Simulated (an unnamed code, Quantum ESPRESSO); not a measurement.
# Pt(111), 4 layers, one monolayer of Li on fcc sites: capacitance across a vacuum gap, part 3 of 6

How does the Fermi level of Pt(111), 4 layers, one monolayer of Li on fcc sites move as charge is added against a counter-electrode?

Quantum ESPRESSO 7.5; plane-wave DFT, PBE, GBRV ultrasoft pseudopotentials; geometry by the unnamed code with PAW datasets.

So far. Step 2 (Geometry from the unnamed code): The relaxation lowers the energy by 18 meV an atom. Held were the atoms numbered 1 and 2; the forces quoted are those on the free ones. Step 3 (Ground state, with startingpot = atomic): The message is a late symptom: the SCF loop had diverged, with an estimated accuracy of 2.48e+04 Ry in its last cycle.

## 5. Self-consistent run: charge -0.02 e

The run with open boundaries is repeated, now from the density of the periodic run.

ESM with bc3 puts vacuum below and a metal electrode at the cell's upper end, z = c/2, which holds the counter charge and sets the zero of potential. tot_charge counts missing electrons, so a negative value adds electrons. The energies and forces that the log prints for charged cells are not used here.

q0.in

```
&control
  prefix = 'q0'
  outdir = './out'
  pseudo_dir = './pseudo'
  calculation = 'scf'
  tprnfor = .true.
/
&system
  ibrav = 0
  nat = 5
  ntyp = 2
  ecutwfc = 40
  ecutrho = 200
  occupations = 'smearing'
  smearing = 'mv'
  degauss = 0.02
  assume_isolated = 'esm'
  esm_bc = 'bc3'
  tot_charge = -0.02
/
&electrons
  conv_thr = 1e-08
  mixing_beta = 0.4
  electron_maxstep = 120
  mixing_mode = 'local-TF'
  startingpot = 'file'
/
ATOMIC_SPECIES
  Pt  195.0840  pt_pbe_v1.4.uspp.F.UPF
  Li  6.9400  li_pbe_v1.4.uspp.F.UPF
CELL_PARAMETERS angstrom
  2.77185858225975 0.00000000002887 0.00000000000000
  1.38592929110487 2.40049994794929 0.00000000000000
  0.00000000000000 0.00000000000000 24.78963916570000
ATOMIC_POSITIONS crystal
  Pt  -0.000000000000 -0.000000000000 -0.142660902387
  Pt  0.333333333333 0.333333333333 -0.051364169887
  Pt  0.666666666667 0.666666666667 0.042736471818
  Pt  -0.000000000000 -0.000000000000 0.140039604566
  Li  0.333333333333 0.333333333333 0.219321961763
K_POINTS automatic
  12 12 1 0 0 0
```

Launch:

```console
$ cp -r out/q0.pre.save out/q0.save
$ OMP_NUM_THREADS=1 mpirun -n 4 pw.x -nk 4 -in q0.in > q0.out
```

The program printed:

```text
[banner, memory and clock lines left out]
Program PWSCF v.7.5 starts
[citation notice left out]

[...]
Message from routine setup:
[...]
bravais-lattice index     =            0
     lattice parameter (alat)  =       5.2381  a.u.
     unit-cell volume          =    1113.1138 (a.u.)^3
     number of atoms/cell      =            5
     number of atomic types    =            2
     number of electrons       =        67.02
     number of Kohn-Sham states=           40
     kinetic-energy cutoff     =      40.0000  Ry
     charge density cutoff     =     200.0000  Ry
     scf convergence threshold =      1.0E-08
     mixing beta               =       0.4000
     number of iterations used =            8  local-TF  mixing
     Exchange-correlation=  SLA  PW   PBX  PBC
                           (   1   4   3   4   0   0   0)

     Effective Screening Medium Method
     Boundary Conditions: Vacuum-Slab-Metal
     total charge in unit cell        =  -0.0200
     grid points for fit at edges     =        4

[...]
PseudoPot. # 1 for Pt read from file:
     ./pseudo/pt_pbe_v1.4.uspp.F.UPF
     Pseudo is Ultrasoft + core correction, Zval = 16.0
     Generated by new atomic code, or converted to UPF format
     Using radial grid of  985 points,  6 beta functions with:
                l(1) =   0
                l(2) =   0
                l(3) =   1
                l(4) =   1
                l(5) =   2
                l(6) =   2
     Q(r) pseudized with  8 coefficients,  rinner =    1.300   1.300   1.300
                                                       1.300   1.300

     PseudoPot. # 2 for Li read from file:
     ./pseudo/li_pbe_v1.4.uspp.F.UPF
     Pseudo is Ultrasoft, Zval =  3.0
     Generated by new atomic code, or converted to UPF format
     Using radial grid of  751 points,  5 beta functions with:
                l(1) =   0
                l(2) =   0
                l(3) =   0
                l(4) =   1
                l(5) =   1
     Q(r) pseudized with 10 coefficients,  rinner =    1.150   1.150   1.150

     atomic species   valence    mass     pseudopotential
     Pt               16.00   195.08400     Pt( 1.00)
     Li                3.00     6.94000     Li( 1.00)

      6 Sym. Ops. (no inversion) found

[...]
number of k points=    19  Marzari-Vanderbilt smearing, width (Ry)=  0.0200
[...]
Dense  grid:    53161 G-vectors     FFT dimensions: (  24,  24, 216)

     Smooth grid:    38061 G-vectors     FFT dimensions: (  24,  24, 192)

     The initial density is read from file :
     ./out/q0.save/charge-density

     starting charge      67.0000, renormalised to      67.0200

     negative rho (up, down):  6.908E-01 0.000E+00
     Starting wfcs are   53 randomized atomic wfcs

     Self-consistent Calculation

     iteration #  1     ecut=    40.00 Ry     beta= 0.40
     Davidson diagonalization with overlap
     c_bands:  1 eigenvalues not converged
     c_bands:  2 eigenvalues not converged
     c_bands:  2 eigenvalues not converged
     c_bands:  5 eigenvalues not converged
     c_bands:  4 eigenvalues not converged
     ethr =  1.00E-05,  avg # of iterations = 52.6

     negative rho (up, down):  7.388E-01 0.000E+00

     total energy              =    -854.12720578 Ry
     estimated scf accuracy    <      44.41640554 Ry

     iteration #  2     ecut=    40.00 Ry     beta= 0.40
[...]
negative rho (up, down):  7.224E-01 0.000E+00

[...]
total energy              =    -855.29085747 Ry
     estimated scf accuracy    <      65.19550274 Ry

     iteration #  3     ecut=    40.00 Ry     beta= 0.40
[...]
negative rho (up, down):  7.190E-01 0.000E+00

[...]
total energy              =    -857.22427661 Ry
     estimated scf accuracy    <       1.74944578 Ry

     iteration #  4     ecut=    40.00 Ry     beta= 0.40
[...]
negative rho (up, down):  7.163E-01 0.000E+00

[...]
total energy              =    -857.00274057 Ry
     estimated scf accuracy    <       1.05104322 Ry

     iteration #  5     ecut=    40.00 Ry     beta= 0.40
[...]
negative rho (up, down):  7.118E-01 0.000E+00

[...]
total energy              =    -856.85299559 Ry
     estimated scf accuracy    <       0.83385142 Ry

     iteration #  6     ecut=    40.00 Ry     beta= 0.40
[...]
c_bands:  1 eigenvalues not converged
     c_bands:  1 eigenvalues not converged
[...]
negative rho (up, down):  7.096E-01 0.000E+00

[...]
total energy              =    -856.91463690 Ry
     estimated scf accuracy    <       0.73637667 Ry

[...]
iteration # 33     ecut=    40.00 Ry     beta= 0.40
[...]
negative rho (up, down):  6.904E-01 0.000E+00

[...]
total energy              =    -857.23879338 Ry
     estimated scf accuracy    <       0.00000038 Ry

     iteration # 34     ecut=    40.00 Ry     beta= 0.40
[...]
negative rho (up, down):  6.904E-01 0.000E+00

[...]
total energy              =    -857.23864077 Ry
     estimated scf accuracy    <       0.00000002 Ry

     iteration # 35     ecut=    40.00 Ry     beta= 0.40
[...]
negative rho (up, down):  6.904E-01 0.000E+00

[...]
total energy              =    -857.23862877 Ry
     estimated scf accuracy    <       0.00000003 Ry

     iteration # 36     ecut=    40.00 Ry     beta= 0.40
[...]
negative rho (up, down):  6.905E-01 0.000E+00

[...]
End of self-consistent calculation

          k = 0.0000 0.0000 0.0000 (  4703 PWs)   bands (ev):

   -53.9000 -53.6818 -53.6818 -53.6356 -53.5687 -53.5687 -53.5039 -53.5039
   -53.4374 -53.3259 -53.3259 -53.2040 -47.0557 -10.5527  -9.4630  -8.4205
    -8.1386  -5.1248  -4.9359  -4.6584  -4.6584  -4.4718  -4.4718  -4.3731
    -4.3325  -4.3325  -4.1638  -4.1638  -3.1098  -2.5912  -2.5912  -2.3279
    -2.3279  -1.7699  -1.7699  -1.5248  -1.2056  -1.2056  -0.7953   0.8202

          k =-0.0000 0.0962 0.0000 (  4755 PWs)   bands (ev):

   -53.8948 -53.7094 -53.6881 -53.6318 -53.5927 -53.5748 -53.5278 -53.5098
   -53.4353 -53.3498 -53.3319 -53.2017 -47.0532 -10.3063  -9.2186  -8.1718
    -7.9036  -5.1677  -5.0170  -4.8104  -4.6330  -4.4800  -4.4597  -4.3904
    -4.3191  -4.1954  -4.1577  -3.9925  -3.4835  -2.7685  -2.7198  -2.3637
    -2.3317  -2.0936  -1.7701  -1.6181  -1.1948  -0.8686   0.3062   1.0229

[...]
the Fermi energy is    -1.1199 ev

!    total energy              =    -857.23868964 Ry
     estimated scf accuracy    <          5.3E-09 Ry
     smearing contrib. (-TS)   =      -0.00015340 Ry
     internal energy E=F+TS    =    -857.23853624 Ry

     The total energy is F=E-TS. E is the sum of the following terms:
     one-electron contribution =  -95151.96890626 Ry
     hartree contribution      =   47577.86085066 Ry
     xc contribution           =    -230.96350590 Ry
     ewald contribution        =   46947.83302525 Ry

     convergence has been achieved in  36 iterations

     negative rho (up, down):  6.905E-01 0.000E+00

     Forces acting on atoms (cartesian axes, Ry/au):

     atom    1 type  1   force =     0.00000000    0.00000000   -0.01802266
     atom    2 type  1   force =     0.00000000    0.00000000    0.01972480
     atom    3 type  1   force =     0.00000000    0.00000000   -0.00113167
     atom    4 type  1   force =     0.00000000    0.00000000   -0.00150661
     atom    5 type  2   force =     0.00000000    0.00000000    0.00097811

     Total force =     0.026803     Total SCF correction =     0.000497

[...]
```

This step gave:

| Quantity | Value |
| --- | --- |
| Fermi energy | -1.120 eV |
| vacuum line at the lower end of the cell, over the Fermi level | 5.702 eV |
| slope of the potential above | -0.5421 eV/Å |
| vacuum line at the upper end of the cell, over the Fermi level | 1.121 eV |

The potential energy, planar mean oscillates, so the rows of the table below give means over windows of 2.41 Å about each position, cut where the curve ends. Its maxima inside the range that stand out by 2 % of the span (Å: eV): -2.4: -0.222, -0.1: 0.196, 2.3: 0.754, 4.7: 0.306, 8.0: 3.14. Its minima: -3.6: -25.1, -1.3: -25.4, 1.0: -25.2, 3.4: -25.2, 5.5: -3.57.

Electrostatic potential energy of an electron; zero at the Fermi level. Table of potential energy, planar mean by z; means over each step:

| z (Å) | potential energy, planar mean (eV) |
| --- | --- |
| -11.19 | 5.70 |
| -8.78 | 5.70 |
| -6.37 | 5.59 |
| -3.96 | -10.00 |
| -1.54 | -11.7 |
| 0.87 | -11.4 |
| 3.28 | -11.2 |
| 5.69 | -0.981 |
| 8.10 | 2.94 |
| 10.51 | 2.13 |

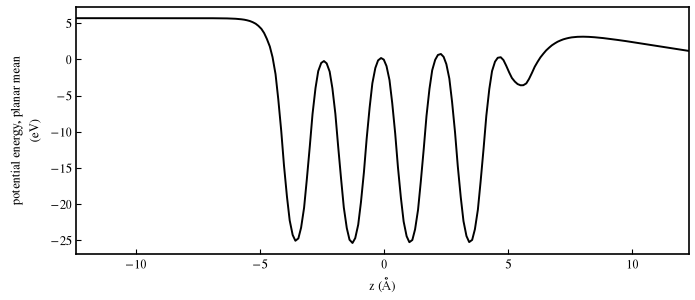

Potential energy, planar mean, plotted against z.

The run needed 36 iterations to bring the estimated error under 1e-08 Ry.

Inside the slab this potential holds the local part of the pseudopotentials, which can be repulsive at the nuclei; only its value in the vacuum has a meaning of its own.

Gauss's law asks for a slope of 180.95 q/A = -0.544 eV/Å in the gap; the run gives -0.542.

## 6. SCF with pw.x: charge -0.01 e

The charge is stepped; where the run before has converged, its density is the start.

q1.in is the input of step 5 with these lines changed:

```diff
@@ -1,3 +1,3 @@
 &control
-  prefix = 'q0'
+  prefix = 'q1'
   outdir = './out'
@@ -18,3 +18,3 @@
   esm_bc = 'bc3'
-  tot_charge = -0.02
+  tot_charge = -0.01
 /
```

Launch:

```console
$ cp -r out/q0.save out/q1.save
$ OMP_NUM_THREADS=1 mpirun -n 4 pw.x -nk 4 -in q1.in > q1.out
```

The program printed:

```text
[banner, memory and clock lines left out]
Program PWSCF v.7.5 starts
[...]
Message from routine setup:
[...]
number of electrons       =        67.01
     number of Kohn-Sham states=           40
     kinetic-energy cutoff     =      40.0000  Ry
     charge density cutoff     =     200.0000  Ry
[...]
number of k points=    19  Marzari-Vanderbilt smearing, width (Ry)=  0.0200
[...]
Dense  grid:    53161 G-vectors     FFT dimensions: (  24,  24, 216)
[...]
The initial density is read from file :
[...]
negative rho (up, down):  6.903E-01 0.000E+00
     Starting wfcs are   53 randomized atomic wfcs
[...]
negative rho (up, down):  6.920E-01 0.000E+00
[...]
estimated scf accuracy    <       2.06191176 Ry
[...]
negative rho (up, down):  6.924E-01 0.000E+00
[...]
estimated scf accuracy    <       0.19355289 Ry
[...]
negative rho (up, down):  6.916E-01 0.000E+00
[...]
estimated scf accuracy    <       0.03094417 Ry
[...]
negative rho (up, down):  6.907E-01 0.000E+00
[...]
estimated scf accuracy    <       0.00990077 Ry
[...]
negative rho (up, down):  6.897E-01 0.000E+00
[...]
estimated scf accuracy    <       0.00379620 Ry
[...]
negative rho (up, down):  6.900E-01 0.000E+00
[...]
estimated scf accuracy    <       0.00604450 Ry
[...]
negative rho (up, down):  6.911E-01 0.000E+00
[...]
estimated scf accuracy    <       0.00198236 Ry
[...]
negative rho (up, down):  6.902E-01 0.000E+00
[...]
estimated scf accuracy    <       0.00042785 Ry
[...]
negative rho (up, down):  6.901E-01 0.000E+00
[...]
estimated scf accuracy    <       0.00016898 Ry
[...]
negative rho (up, down):  6.901E-01 0.000E+00
[...]
estimated scf accuracy    <       0.00016019 Ry
[...]
negative rho (up, down):  6.898E-01 0.000E+00
[...]
estimated scf accuracy    <       0.00082461 Ry
[...]
negative rho (up, down):  6.902E-01 0.000E+00
[...]
estimated scf accuracy    <       0.00009410 Ry
[...]
negative rho (up, down):  6.905E-01 0.000E+00
[...]
estimated scf accuracy    <       0.00007878 Ry
[...]
negative rho (up, down):  6.905E-01 0.000E+00
[...]
estimated scf accuracy    <       0.00003417 Ry
[...]
negative rho (up, down):  6.905E-01 0.000E+00
[...]
estimated scf accuracy    <       0.00000323 Ry
[...]
negative rho (up, down):  6.906E-01 0.000E+00
[...]
estimated scf accuracy    <       0.00000357 Ry
[...]
negative rho (up, down):  6.906E-01 0.000E+00
[...]
estimated scf accuracy    <       0.00000297 Ry
[...]
negative rho (up, down):  6.906E-01 0.000E+00
[...]
estimated scf accuracy    <       0.00000248 Ry
[...]
negative rho (up, down):  6.906E-01 0.000E+00
[...]
estimated scf accuracy    <       0.00000317 Ry
[...]
negative rho (up, down):  6.905E-01 0.000E+00
[...]
estimated scf accuracy    <       0.00000311 Ry
[...]
negative rho (up, down):  6.905E-01 0.000E+00
[...]
estimated scf accuracy    <       0.00000127 Ry
[...]
negative rho (up, down):  6.905E-01 0.000E+00
[...]
estimated scf accuracy    <       0.00000209 Ry
[...]
negative rho (up, down):  6.905E-01 0.000E+00
[...]
estimated scf accuracy    <       0.00000018 Ry
[...]
negative rho (up, down):  6.905E-01 0.000E+00
[...]
estimated scf accuracy    <       0.00000051 Ry
[...]
negative rho (up, down):  6.905E-01 0.000E+00
[...]
estimated scf accuracy    <       0.00000004 Ry
[...]
negative rho (up, down):  6.905E-01 0.000E+00
[...]
estimated scf accuracy    <       0.00000001 Ry
[...]
negative rho (up, down):  6.905E-01 0.000E+00
[...]
estimated scf accuracy    <       0.00000001 Ry
[...]
negative rho (up, down):  6.905E-01 0.000E+00
[...]
the Fermi energy is    -2.2741 ev
!    total energy              =    -857.23656072 Ry
     estimated scf accuracy    <          4.3E-09 Ry
     smearing contrib. (-TS)   =      -0.00014686 Ry
     internal energy E=F+TS    =    -857.23641386 Ry
[...]
one-electron contribution =  -95146.26752883 Ry
     hartree contribution      =   47572.15945156 Ry
     xc contribution           =    -230.96136184 Ry
     ewald contribution        =   46947.83302525 Ry
     convergence has been achieved in  28 iterations
     negative rho (up, down):  6.905E-01 0.000E+00
[...]
Total force =     0.026790     Total SCF correction =     0.000618
[...]
```

Numbers from this step:

```
Fermi energy                                                   : -2.274 eV
vacuum line at the lower end of the cell, over the Fermi level : 5.699 eV
slope of the potential above                                   : -0.2712 eV/Å
vacuum line at the upper end of the cell, over the Fermi level : 2.275 eV
```

The electrode's potential over the Fermi level goes from 1.121 to 2.275 eV, the far face's from 5.702 to 5.699 eV.

## 7. Ground state

q2.in is the input of step 6 with these lines changed:

```diff
@@ -1,3 +1,3 @@
 &control
-  prefix = 'q1'
+  prefix = 'q2'
   outdir = './out'
@@ -18,3 +18,3 @@
   esm_bc = 'bc3'
-  tot_charge = -0.01
+  tot_charge = 0.0
 /
```

Launch:

```console
$ cp -r out/q1.save out/q2.save
$ OMP_NUM_THREADS=1 mpirun -n 4 pw.x -nk 4 -in q2.in > q2.out
```

The program printed:

```text
[banner, memory and clock lines left out]
Program PWSCF v.7.5 starts
[...]
Message from routine setup:
[...]
number of electrons       =        67.00
     number of Kohn-Sham states=           41
     kinetic-energy cutoff     =      40.0000  Ry
     charge density cutoff     =     200.0000  Ry
[...]
number of k points=    19  Marzari-Vanderbilt smearing, width (Ry)=  0.0200
[...]
Dense  grid:    53161 G-vectors     FFT dimensions: (  24,  24, 216)
[...]
The initial density is read from file :
[...]
negative rho (up, down):  6.904E-01 0.000E+00
     Starting wfcs are   53 randomized atomic wfcs
[...]
negative rho (up, down):  6.919E-01 0.000E+00
[...]
estimated scf accuracy    <       2.04183973 Ry
[...]
negative rho (up, down):  6.924E-01 0.000E+00
[...]
estimated scf accuracy    <       0.18110001 Ry
[...]
negative rho (up, down):  6.917E-01 0.000E+00
[...]
estimated scf accuracy    <       0.03893735 Ry
[...]
negative rho (up, down):  6.908E-01 0.000E+00
[...]
estimated scf accuracy    <       0.01195707 Ry
[...]
negative rho (up, down):  6.898E-01 0.000E+00
[...]
estimated scf accuracy    <       0.00351685 Ry
[...]
negative rho (up, down):  6.902E-01 0.000E+00
[...]
estimated scf accuracy    <       0.00574122 Ry
[...]
negative rho (up, down):  6.911E-01 0.000E+00
[...]
estimated scf accuracy    <       0.00132980 Ry
[...]
negative rho (up, down):  6.905E-01 0.000E+00
[...]
estimated scf accuracy    <       0.00018096 Ry
[...]
negative rho (up, down):  6.905E-01 0.000E+00
[...]
estimated scf accuracy    <       0.00009308 Ry
[...]
negative rho (up, down):  6.900E-01 0.000E+00
[...]
estimated scf accuracy    <       0.00006065 Ry
[...]
negative rho (up, down):  6.898E-01 0.000E+00
[...]
estimated scf accuracy    <       0.00072201 Ry
[...]
negative rho (up, down):  6.905E-01 0.000E+00
[...]
estimated scf accuracy    <       0.00038226 Ry
[...]
negative rho (up, down):  6.907E-01 0.000E+00
[...]
estimated scf accuracy    <       0.00000877 Ry
[...]
negative rho (up, down):  6.906E-01 0.000E+00
[...]
estimated scf accuracy    <       0.00001299 Ry
[...]
negative rho (up, down):  6.907E-01 0.000E+00
[...]
estimated scf accuracy    <       0.00002313 Ry
[...]
negative rho (up, down):  6.905E-01 0.000E+00
[...]
estimated scf accuracy    <       0.00000516 Ry
[...]
negative rho (up, down):  6.905E-01 0.000E+00
[...]
estimated scf accuracy    <       0.00000040 Ry
[...]
negative rho (up, down):  6.905E-01 0.000E+00
[...]
estimated scf accuracy    <       0.00000015 Ry
[...]
negative rho (up, down):  6.905E-01 0.000E+00
[...]
estimated scf accuracy    <       0.00000014 Ry
[...]
negative rho (up, down):  6.905E-01 0.000E+00
[...]
estimated scf accuracy    <       0.00000004 Ry
[...]
negative rho (up, down):  6.905E-01 0.000E+00
[...]
estimated scf accuracy    <       0.00000006 Ry
[...]
negative rho (up, down):  6.906E-01 0.000E+00
[...]
the Fermi energy is    -3.4957 ev
!    total energy              =    -857.23413647 Ry
     estimated scf accuracy    <          4.8E-09 Ry
     smearing contrib. (-TS)   =      -0.00013823 Ry
     internal energy E=F+TS    =    -857.23399824 Ry
[...]
one-electron contribution =  -95140.25831663 Ry
     hartree contribution      =   47566.15030568 Ry
     xc contribution           =    -230.95901254 Ry
     ewald contribution        =   46947.83302525 Ry
     convergence has been achieved in  22 iterations
     negative rho (up, down):  6.906E-01 0.000E+00
[...]
Total force =     0.026853     Total SCF correction =     0.000775
[...]
```

Numbers from this step:

```
Fermi energy                                                   : -3.496 eV
vacuum line at the lower end of the cell, over the Fermi level : 5.705 eV
slope of the potential above                                   : 2.57e-4 eV/Å
vacuum line at the upper end of the cell, over the Fermi level : 3.496 eV
```

The run needed 22 iterations to bring the estimated error under 1e-08 Ry.

The electrode's potential over the Fermi level goes from 2.275 to 3.496 eV, the far face's from 5.699 to 5.705 eV.

(Part 3 of 6 ends here.)

[Logs are printed without paths, hosts, clocks, repeated set-up lines and the standing remarks that a program may print on its own settings, such as how far it seeks lower states.]

[Hosts, paths, dates, database ids (printed as entryN), source tags and the programs' standing remarks are cut or masked in the printed files.]

[Maps of the electrostatic potential energy from the unnamed code leave out the sawtooth potential of an applied field or a dipole correction, so their vacuum need not be flat; planar profiles and work functions include it.]
